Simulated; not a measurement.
**Nudged elastic band, with input and output: C3H8Cl2Si (part 2 of 2)**

C3H8Cl2Si, SMILES C[SiH2]C(C)(Cl)Cl; RKS r2SCANh-D4/STO-3G. It belongs to a series of runs on one base structure; here: band between the two ends.

Geometry of the input (Å):
```
C  -1.3002  -0.3475  1.8610
Si 0.0637  -0.7600  0.6636
C  0.1300  0.5634  -0.7128
C  1.2324  0.3522  -1.7795
Cl -1.5098  0.6026  -1.5942
Cl 0.4158  2.2289  0.0728
H  -1.3583  -1.0943  2.6570
H  -2.2666  -0.3175  1.3514
H  -1.1301  0.6290  2.3214
H  1.3650  -0.7526  1.2878
H  -0.1543  -2.0224  -0.0011
H  1.0777  -0.6145  -2.2773
H  1.2059  1.1512  -2.5308
H  2.2157  0.3524  -1.2903
```

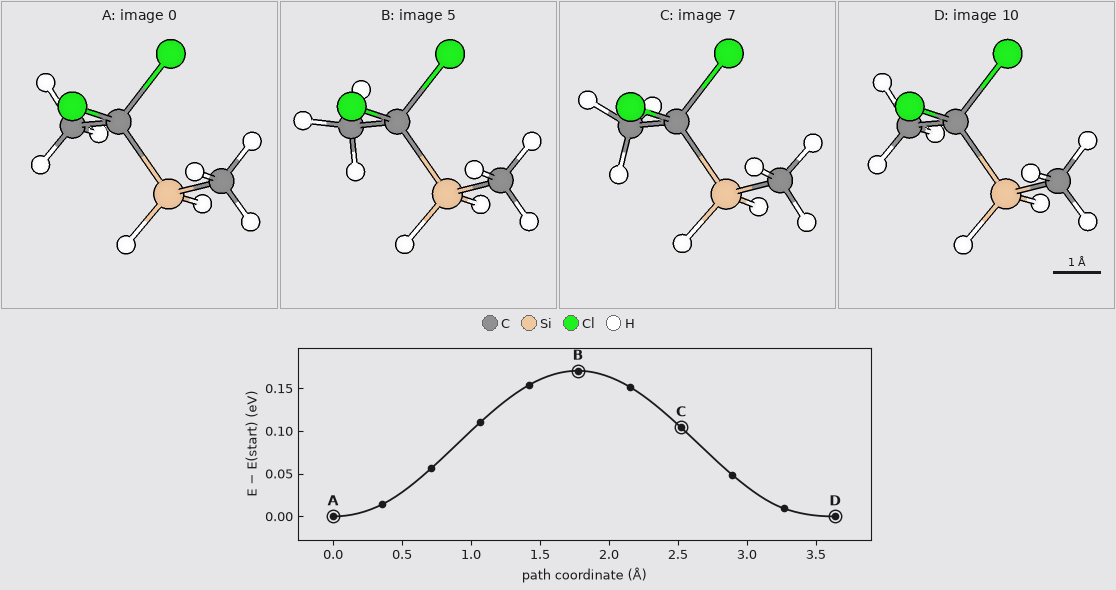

Figure 1. Images of the last band (counted from 0; ball-and-stick, seen at a tilt) above the energy along the path; the line is a cubic interpolation that uses the forces. The highest image is number 5, 0.171 eV above the start and 0.171 eV above the end (the climbing image); start and end have the same energy. The path is 3.64 Å long. The band converged in 7 iterations.

```
Total energy: -35760.86133275 eV, -1314.1874143963 hartree
Atom 0 at    -1.294433    -0.334005     1.872393 Å, force    -0.007567     0.004069     0.001015 eV/Å
Atom 1 at     0.095274    -0.722439     0.697320 Å, force    -0.000096    -0.001728     0.002633 eV/Å
Atom 2 at     0.098891     0.534745    -0.741260 Å, force     0.008593    -0.007949    -0.004384 eV/Å
Atom 3 at     1.243319     0.342066    -1.793123 Å, force    -0.005412     0.006217    -0.006701 eV/Å
Atom 4 at    -1.545044     0.417670    -1.615179 Å, force    -0.003599     0.002937     0.000711 eV/Å
Atom 5 at     0.235090     2.247389    -0.015235 Å, force     0.001042     0.006611     0.002923 eV/Å
Atom 6 at    -1.324532    -1.056838     2.691807 Å, force    -0.000196    -0.001664     0.003069 eV/Å
Atom 7 at    -2.257636    -0.364038     1.356845 Å, force     0.002488    -0.000571     0.000466 eV/Å
Atom 8 at    -1.171815     0.663183     2.302506 Å, force    -0.000683    -0.003923    -0.004470 eV/Å
Atom 9 at     1.390851    -0.615732     1.324623 Å, force     0.001679     0.002357     0.001092 eV/Å
Atom 10 at    -0.046454    -2.024078     0.089784 Å, force     0.002684     0.000142    -0.000820 eV/Å
Atom 11 at     0.819613     0.159518    -2.787397 Å, force    -0.002919     0.000867    -0.000757 eV/Å
Atom 12 at     1.872852     1.238262    -1.838285 Å, force     0.000440    -0.001183     0.001427 eV/Å
Atom 13 at     1.870825    -0.514903    -1.515798 Å, force     0.003545    -0.006183     0.003796 eV/Å
Dipole moment:     0.361475    -0.488792     0.159811 e Å
this run last wrote the band of iteration 7 to [file]
```

The last band as extended XYZ (Å, eV, eV/Å):
```
14
Properties=species:S:1:pos:R:3:forces:R:3 image=0 energy=-35761.03187
C    -1.3002   -0.3475    1.8610   -0.0011   0.0025  -0.0089
Si    0.0637   -0.7600    0.6636   -0.0042   0.0050  -0.0045
C     0.1300    0.5634   -0.7128    0.0117   0.0107   0.0070
C     1.2324    0.3522   -1.7795    0.0057   0.0038   0.0031
Cl   -1.5098    0.6026   -1.5942   -0.0103  -0.0041   0.0042
Cl    0.4158    2.2289    0.0728   -0.0035  -0.0102  -0.0045
H    -1.3583   -1.0943    2.6570   -0.0009   0.0002   0.0046
H    -2.2666   -0.3175    1.3514    0.0023   0.0003   0.0015
H    -1.1301    0.6290    2.3214    0.0008  -0.0020   0.0001
H     1.3650   -0.7526    1.2878   -0.0024  -0.0016   0.0055
H    -0.1543   -2.0224   -0.0011    0.0003  -0.0025  -0.0018
H     1.0777   -0.6145   -2.2773   -0.0015   0.0015  -0.0027
H     1.2059    1.1512   -2.5308   -0.0021  -0.0027   0.0005
H     2.2157    0.3524   -1.2903    0.0053  -0.0011  -0.0042
14
Properties=species:S:1:pos:R:3:forces:R:3 image=1 energy=-35761.01788
C    -1.3050   -0.3496    1.8563   -0.0038  -0.0030  -0.0025
Si    0.0743   -0.7527    0.6735   -0.0020  -0.0018  -0.0010
C     0.1280    0.5582   -0.7151    0.0044   0.0019   0.0020
C     1.2278    0.3477   -1.7868   -0.0004  -0.0005  -0.0015
Cl   -1.5172    0.5969   -1.5879    0.0024   0.0148   0.0054
Cl    0.4130    2.2231    0.0718    0.0160   0.0015   0.0087
H    -1.3287   -1.0623    2.6847   -0.0027  -0.0021  -0.0018
H    -2.2733   -0.3826    1.3509   -0.0011   0.0013  -0.0012
H    -1.1750    0.6523    2.2733    0.0012  -0.0023  -0.0010
H     1.3696   -0.7038    1.3087   -0.0026  -0.0115  -0.0012
H    -0.1077   -2.0311    0.0287   -0.0076   0.0010  -0.0087
H     0.9681   -0.5177   -2.4105    0.0154  -0.0318   0.0292
H     1.3227    1.2338   -2.4261   -0.0321  -0.0106  -0.0316
H     2.1903    0.1588   -1.2927    0.0130   0.0431   0.0053
14
Properties=species:S:1:pos:R:3:forces:R:3 image=3 energy=-35760.92178
C    -1.3010   -0.3426    1.8642   -0.0041  -0.0149  -0.0051
Si    0.0835   -0.7389    0.6851   -0.0053  -0.0026  -0.0046
C     0.1110    0.5434   -0.7312   -0.0032   0.0072  -0.0052
C     1.2370    0.3443   -1.7926   -0.0175   0.0251  -0.0119
Cl   -1.5359    0.5190   -1.6062    0.0187   0.0312   0.0121
Cl    0.3252    2.2275    0.0400    0.0297   0.0017   0.0249
H    -1.3218   -1.0558    2.6924   -0.0046   0.0005  -0.0021
H    -2.2679   -0.3818    1.3566   -0.0036   0.0009  -0.0007
H    -1.1779    0.6598    2.2816    0.0000  -0.0004  -0.0039
H     1.3786   -0.6468    1.3160   -0.0045  -0.0135  -0.0045
H    -0.0687   -2.0348    0.0686   -0.0095  -0.0029  -0.0121
H     0.8430   -0.2187   -2.6478    0.0236  -0.0612   0.0426
H     1.6108    1.3132   -2.1465   -0.0617  -0.0327  -0.0532
H     2.0710   -0.2170   -1.3513    0.0420   0.0617   0.0238
14
Properties=species:S:1:pos:R:3:forces:R:3 image=4 energy=-35760.87791
C    -1.2984   -0.3398    1.8679   -0.0157   0.0182   0.0006
Si    0.0871   -0.7321    0.6894    0.0085  -0.0096   0.0030
C     0.1053    0.5410   -0.7350    0.0157  -0.0101  -0.0121
C     1.2410    0.3438   -1.7929    0.0053  -0.0211   0.0031
Cl   -1.5416    0.4782   -1.6084   -0.0008   0.0247   0.0060
Cl    0.2858    2.2361    0.0206    0.0152   0.0110   0.0206
H    -1.3253   -1.0590    2.6905   -0.0012  -0.0071   0.0037
H    -2.2639   -0.3711    1.3567    0.0021  -0.0008   0.0024
H    -1.1732    0.6593    2.2938   -0.0017  -0.0165  -0.0109
H     1.3830   -0.6354    1.3186   -0.0079  -0.0066  -0.0062
H    -0.0613   -2.0301    0.0758   -0.0047   0.0018  -0.0082
H     0.8184   -0.0315   -2.7321   -0.0076  -0.0514   0.0087
H     1.7512    1.2928   -1.9917   -0.0242   0.0287  -0.0352
H     1.9787   -0.3813   -1.4242    0.0171   0.0387   0.0243
14
Properties=species:S:1:pos:R:3:forces:R:3 image=6 energy=-35760.88003
C    -1.2886   -0.3282    1.8771   -0.0045   0.0126   0.0017
Si    0.1024   -0.7160    0.7032    0.0084   0.0012   0.0076
C     0.0947    0.5295   -0.7455   -0.0060  -0.0100  -0.0055
C     1.2413    0.3423   -1.7927   -0.0011   0.0051  -0.0032
Cl   -1.5443    0.3660   -1.6217    0.0001  -0.0176  -0.0004
Cl    0.1983    2.2563   -0.0495   -0.0145   0.0070  -0.0124
H    -1.3263   -1.0580    2.6900    0.0012  -0.0001   0.0053
H    -2.2499   -0.3485    1.3573    0.0052  -0.0014   0.0010
H    -1.1624    0.6647    2.3161   -0.0009  -0.0061  -0.0044
H     1.3986   -0.6070    1.3287    0.0025   0.0112   0.0026
H    -0.0393   -2.0194    0.0991    0.0099   0.0025   0.0060
H     0.8406    0.3732   -2.8123    0.0034   0.0507  -0.0095
H     1.9841    1.1408   -1.6818    0.0268  -0.0237   0.0397
H     1.7377   -0.6247   -1.6390   -0.0305  -0.0315  -0.0286
14
Properties=species:S:1:pos:R:3:forces:R:3 image=7 energy=-35760.92765
C    -1.2823   -0.3230    1.8810   -0.0006   0.0070   0.0018
Si    0.1096   -0.7111    0.7081    0.0099   0.0037   0.0076
C     0.0894    0.5231   -0.7502   -0.0024  -0.0075  -0.0026
C     1.2366    0.3435   -1.7908   -0.0038   0.0028  -0.0012
Cl   -1.5405    0.3199   -1.6331   -0.0030  -0.0304  -0.0073
Cl    0.1679    2.2617   -0.0826   -0.0217   0.0034  -0.0213
H    -1.3264   -1.0581    2.6888    0.0030   0.0031   0.0042
H    -2.2420   -0.3352    1.3580    0.0046  -0.0015   0.0000
H    -1.1526    0.6661    2.3270   -0.0009   0.0008  -0.0016
H     1.4064   -0.5960    1.3312    0.0043   0.0173   0.0042
H    -0.0303   -2.0174    0.1098    0.0147   0.0018   0.0113
H     0.8860    0.5854   -2.8009    0.0164   0.0793   0.0015
H     2.0723    1.0070   -1.5376    0.0332  -0.0497   0.0560
H     1.5925   -0.6951   -1.7797   -0.0539  -0.0301  -0.0527
14
Properties=species:S:1:pos:R:3:forces:R:3 image=9 energy=-35761.02252
C    -1.2740   -0.3177    1.8834    0.0003   0.0036  -0.0006
Si    0.1239   -0.7040    0.7168    0.0034   0.0017   0.0030
C     0.0779    0.5078   -0.7593   -0.0068  -0.0047  -0.0039
C     1.2235    0.3439   -1.7896   -0.0038   0.0007   0.0020
Cl   -1.5355    0.2658   -1.6599    0.0028  -0.0088  -0.0019
Cl    0.1357    2.2563   -0.1204   -0.0060   0.0016  -0.0046
H    -1.3167   -1.0480    2.6956    0.0023   0.0022   0.0032
H    -2.2319   -0.3380    1.3575    0.0010  -0.0038   0.0003
H    -1.1508    0.6748    2.3237   -0.0028   0.0002  -0.0038
H     1.4178   -0.5482    1.3373    0.0016   0.0109   0.0014
H     0.0102   -2.0246    0.1454    0.0089  -0.0011   0.0072
H     1.0421    0.9646   -2.6755    0.0143   0.0304   0.0099
H     2.1730    0.6461   -1.3286    0.0085  -0.0312   0.0159
H     1.2917   -0.7081   -2.0974   -0.0237  -0.0016  -0.0282
14
Properties=species:S:1:pos:R:3:forces:R:3 image=10 energy=-35761.03192
C    -1.2877   -0.3343    1.8702   -0.0015   0.0007   0.0014
Si    0.1339   -0.6956    0.7245    0.0005  -0.0004   0.0004
C     0.0893    0.5203   -0.7483   -0.0015   0.0007   0.0008
C     1.2118    0.3337   -1.7987    0.0011   0.0001  -0.0013
Cl   -1.5434    0.3368   -1.6266    0.0023  -0.0006  -0.0004
Cl    0.2115    2.2596   -0.0919   -0.0004  -0.0025  -0.0020
H    -1.2744   -1.0060    2.7324    0.0004  -0.0009  -0.0008
H    -2.2428   -0.4612    1.3546    0.0004   0.0008  -0.0007
H    -1.2363    0.6933    2.2386    0.0016   0.0002   0.0008
H     1.4147   -0.5085    1.3630   -0.0005   0.0000  -0.0007
H     0.0577   -2.0202    0.1562   -0.0003   0.0001   0.0003
H     1.1131    1.0675   -2.6082   -0.0002   0.0006   0.0009
H     2.1892    0.4630   -1.3146   -0.0013   0.0000   0.0009
H     1.1502   -0.6778   -2.2221   -0.0007   0.0010   0.0006
```

Key numbers:

- outcome: converged
- highest image above the start: 0.171 eV
- highest image above the end: 0.171 eV
- wall time: 2.9 min
- peak memory: 0.19 GiB

Notes:

Whether the highest image is a saddle point, and of what order, was not checked.

Hardware used: one thread of AMD EPYC 9R45 (Zen 5). The host was shared, and the program was a development build.
